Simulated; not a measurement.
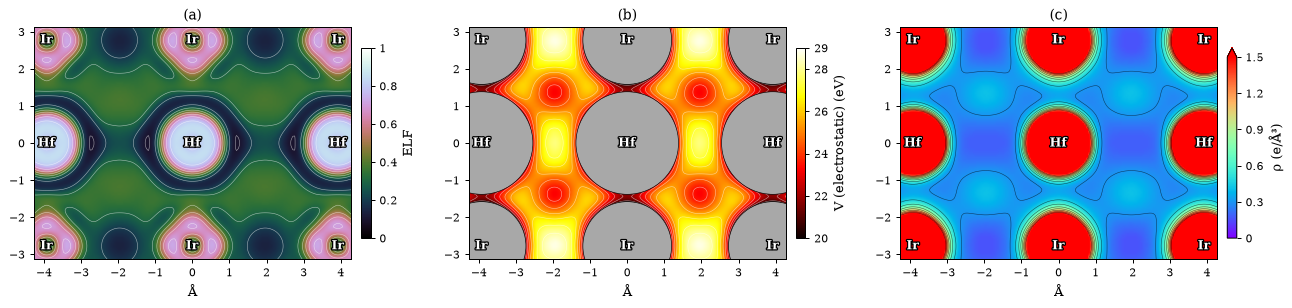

HfIr$_{3}$. (a) ELF; (b) electrostatic potential energy of an electron; (c) valence electron density on the (110) plane of the conventional cell. Grey discs cover the atomic cores in the potential map.

Space group Pm-3m; started from the AuCu3 prototype; computed pressure about 9 GPa in this cell; computed without spin polarisation.

All numbers below come from DFT PBE, scalar-relativistic, plane waves, PAW.

In a PAW calculation such maps are meaningful between the atoms, not at the nuclei.

```xyz
4
Lattice="3.9260 0.0000 0.0000 0.0000 3.9260 0.0000 0.0000 0.0000 3.9260" Properties=species:S:1:pos:R:3 pbc="T T T"
Hf    0.0000    0.0000    0.0000
Ir    0.0000    1.9630    1.9630
Ir    1.9630    1.9630    0.0000
Ir    1.9630    0.0000    1.9630
```

Question: Describe what can be read from this map.

Answer:
- The plane passes through Hf and Ir nuclei.
- Hf–Ir (2.78 Å): ρ is about 0.36 e/Å³ halfway; the ELF is about 0.30 at the midpoint: no localised pair shows between them.
- Between the atoms the lowest density in this plane is 0.16 e/Å³.
- The features right at Hf and Ir lie inside the PAW spheres, where the map follows smoothed inner orbitals and isn't to be read closely.
- Outside the cores the potential energy rises away from the atoms and is highest about 1.9 Å from the nearest atoms; its zero is arbitrary.

The PBE single point behind this (4 atoms in its input) took 7.1 s (wall time) on 4 threads of Arm Neoverse V1, with a peak memory of 0.49 GiB. The command was `dft run input.yaml --threads 4 --pin off --max-ram 9216MiB --backend cpu --events-out ev --progress --plain --runs-dir out`. The host was shared, and the program was a development build.
